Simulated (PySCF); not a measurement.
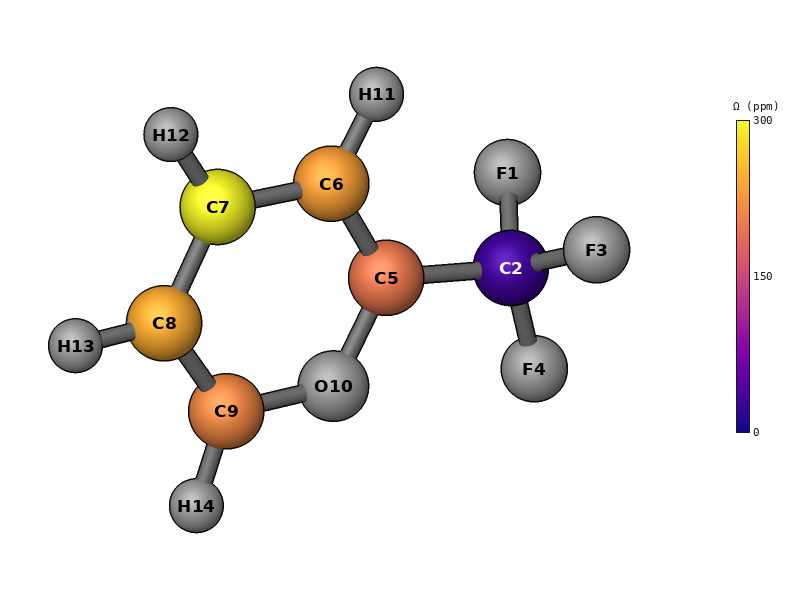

The C atoms are coloured by the span of their shielding tensor. The species has charge +1 and is a spin singlet. The computed structure is the end point of a PBE0-D3(BJ)/def2-SVP optimisation. No frequency run is at hand to confirm it as a minimum. Properties computed with GIAO PBE0/pcSseg-1 NMR shielding, non-relativistic, IEF-PCM water (PySCF 2.14.0). Principal shieldings σ11 ≤ σ22 ≤ σ33, span Ω = σ33 − σ11, skew κ = 3(σiso − σ22)/Ω.

### Which C atom has the most anisotropic shielding?

C7, with a span of 296 ppm.

Give the shielding tensors of the C atoms.

```csv
atom,σ11,σ22,σ33,σiso,Ω,κ
C2,45.6,66.4,75.8,62.6,30.2,−0.38
C5,−86.1,12.9,116.2,14.3,202.3,0.02
C6,−52.8,26.3,181.8,51.8,234.6,0.33
C7,−108.4,−40.7,187.6,12.9,296.0,0.54
C8,−63.3,26.3,180.6,47.8,243.9,0.27
C9,−94.4,6.9,121.5,11.3,215.9,0.06
```

Shieldings and span in ppm.

The PBE0/pcSseg-1 NMR shielding run behind this (14 atoms in its input) took 52 s (wall time) on one thread (processor not recorded).
